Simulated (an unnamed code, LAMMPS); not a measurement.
**What do other settings change for liquid hydrogen fluoride at 293 K (184 atoms)?**

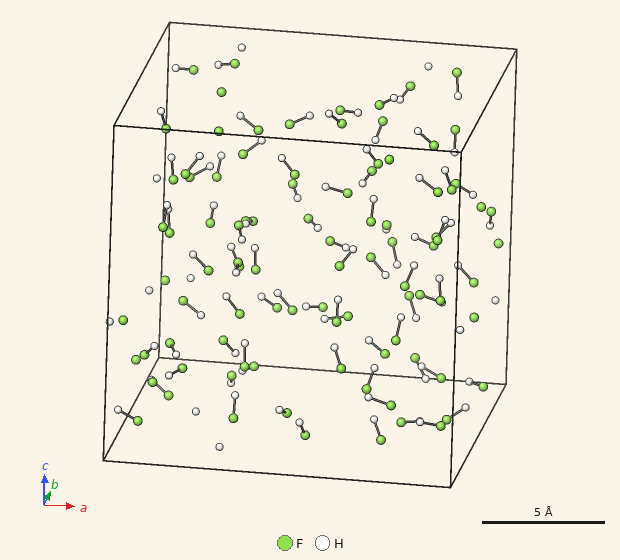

The cell (fluorine green, hydrogen white). Bonds to atoms that aren't drawn are left out. Some periodic images of atoms are drawn too.

Density of this cell: 1.01 g/cm³. The cell holds 184 atoms: 92 F and 92 H. Its edges and angles: a = 14.461 Å, b = 14.461 Å, c = 14.461 Å, α = 90.0°, β = 90.0°, γ = 90.0°. 92 hydrogen fluoride placed at random, at 1.01 g/cm³; overlaps pushed apart, then 10 ps at 393 K with a harmonic two-site HF with charges of 0.5 e and a 12-6 site on F. Snapshot after 20 ps at 293 K and fixed volume. The starting density is a measured one.

Geometry: as built.

Reference run: Kohn-Sham DFT, PBE, PAW (set soft_2), plane waves (unnamed code), cutoff 420 eV, Γ point, gaussian smearing of 0.05 eV.

| Item | Value |
| --- | --- |
| r.m.s. force component | 0.8372 eV/Å |
| pressure | 3.571 GPa |
| gap (highest filled to lowest empty level) | 7.231 eV |
| SCF cycles | 9 |
| time | 23 s on 16 threads of Arm Neoverse V2, shared host |

Q: Estimate how much each variant changes the results, and its time and memory.
- cutoff 350 eV
- own harder PAW set (1050 eV)
- support functions high
- k-mesh 2×2×2
- dispersion D3(BJ)+ATM
- cutoff 500 eV
- functional r2SCAN (500 eV)
- support functions low

Each row is set against the plane-wave reference (Kohn-Sham DFT, PBE, PAW (set soft_2), plane waves; r.m.s. force component 0.837 eV/Å). Energies are set beside the reference only for runs with its functional, potentials and electron count. The program adds a Pulay correction for the finite basis to its stress, so pressure follows the cutoff otherwise than in a code without one. Times are for 16 threads of Arm Neoverse V2, shared host. The reference's time includes ELF and grids, which some other runs skip.

```tsv
run	Δ force, r.m.s. (meV/Å)	share of r.m.s. force (%)	Δ energy (meV/atom)	Δ pressure (GPa)	Δ gap (eV)	cycles	time	host memory (GiB)
reference	-	-	-	-	-	9	23 s	4.3
cutoff 350 eV	9.88	1.18	60.5	-0.0607	-0.0014	8	16 s	3.4
own harder PAW set (1050 eV)	33.8	4.04	-	-0.0796	-0.0022	10	78 s	15
support functions high	17.9	2.14	-7.76	-0.0526	1.0e-4	21	9.2 min	29
k-mesh 2×2×2	0.112	0.0133	-0.184	0.0022	-1.0e-4	9	3.6 min	23
dispersion D3(BJ)+ATM	3.10	0.370	-	-0.191	0	9	22 s	4.3
cutoff 500 eV	7.16	0.856	-4.23	-0.0124	-1.0e-4	9	26 s	5.3
functional r2SCAN (500 eV)	281	33.6	-	-1.32	1.04	10	47 s	8.7
support functions low	17.6	2.11	-7.67	-0.0514	-0.0012	11	72 s	6.8
```

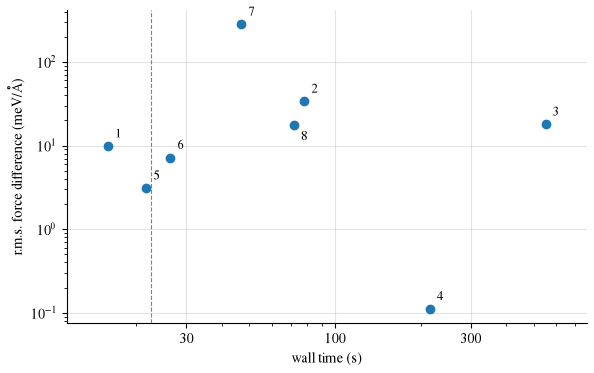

Force difference from the reference against wall time; the dashed line marks the reference's time. Points: 1 cutoff 350 eV; 2 own harder PAW set (1050 eV); 3 support functions high; 4 k-mesh 2×2×2; 5 dispersion D3(BJ)+ATM; 6 cutoff 500 eV; 7 functional r2SCAN (500 eV); 8 support functions low.

Among the changes of functional, dispersion, potentials or spin set against this reference, functional r2SCAN (500 eV) moves the forces most, by 281 meV/Å r.m.s. (34 %). Among numerical settings the force difference runs from 0.11 meV/Å (k-mesh 2×2×2) to 18 meV/Å (support functions high). At 184 atoms the fastest of the runs at a preset level, support functions low, takes roughly 3.2 times the time of plane waves (whose run also made extra analyses, so the like-for-like ratio is larger), in 11 SCF cycles against 9. Differences between support functions and plane waves include what basis error the plane-wave run still has. 

[Logs are printed without paths, hosts, clocks, repeated set-up lines and the standing remarks that a program may print on its own settings, such as how far it seeks lower states.]

[Hosts, paths, dates, database ids (printed as entryN), source tags and the programs' standing remarks are cut or masked in the printed files.]
